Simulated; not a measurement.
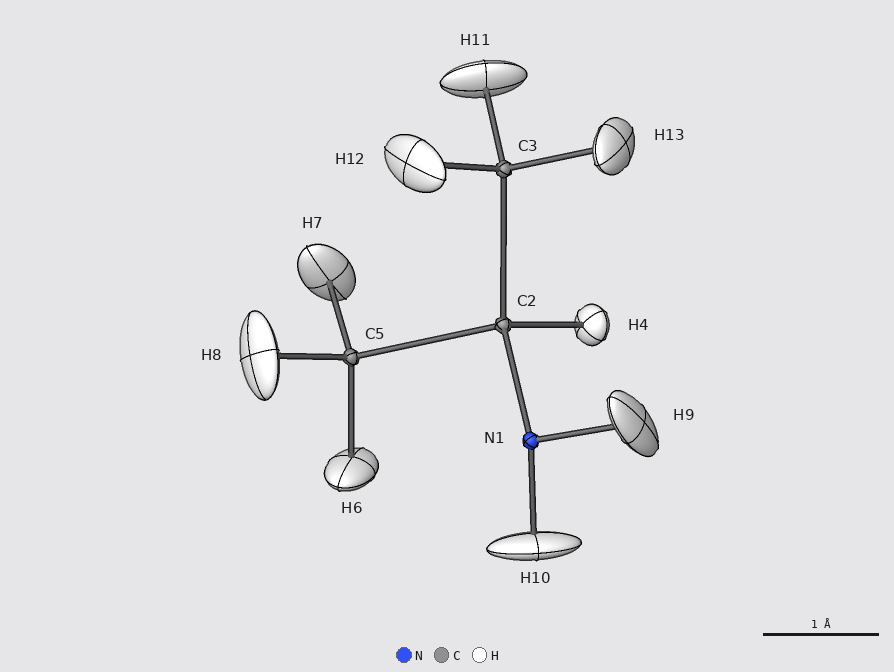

Displacement ellipsoids at the 50 % level, from the internal vibrations of the free molecule (harmonic, no overall translation or rotation; no half-axis is drawn under 0.075 Å). Vibrations computed with RKS PBE0-D4/def2-TZVP. Temperature: 400 K.

List U_eq and the three principal root-mean-square amplitudes for each kind of atom.

```json
{"atom": "N1", "U_eq (Å²)": "0.0014", "rms amplitudes (Å)": "0.028, 0.041, 0.042"}
{"atom": "C2", "U_eq (Å²)": "0.0015", "rms amplitudes (Å)": "0.036, 0.037, 0.043"}
{"atom": "C3, C5", "U_eq (Å²)": "0.0014", "rms amplitudes (Å)": "0.026, 0.042, 0.044"}
{"atom": "H4", "U_eq (Å²)": "0.0115", "rms amplitudes (Å)": "0.084, 0.116, 0.118"}
{"atom": "H6, H13", "U_eq (Å²)": "0.0288", "rms amplitudes (Å)": "0.082, 0.140, 0.245"}
{"atom": "H7, H11", "U_eq (Å²)": "0.0291", "rms amplitudes (Å)": "0.080, 0.140, 0.248"}
{"atom": "H8, H12", "U_eq (Å²)": "0.0307", "rms amplitudes (Å)": "0.075, 0.144, 0.257"}
{"atom": "H9, H10", "U_eq (Å²)": "0.0324", "rms amplitudes (Å)": "0.076, 0.134, 0.271"}
```

Cost: the PBE0-D4/def2-TZVP vibrational analysis behind this (13 atoms in its input) took 94 s on 4 threads of Arm Neoverse V2. The command was `dft run in.yaml --threads 4 --pin off --events-out ev --progress --plain --max-ram 9574MiB`. The host was shared, so the time is rough. The program was a development build.
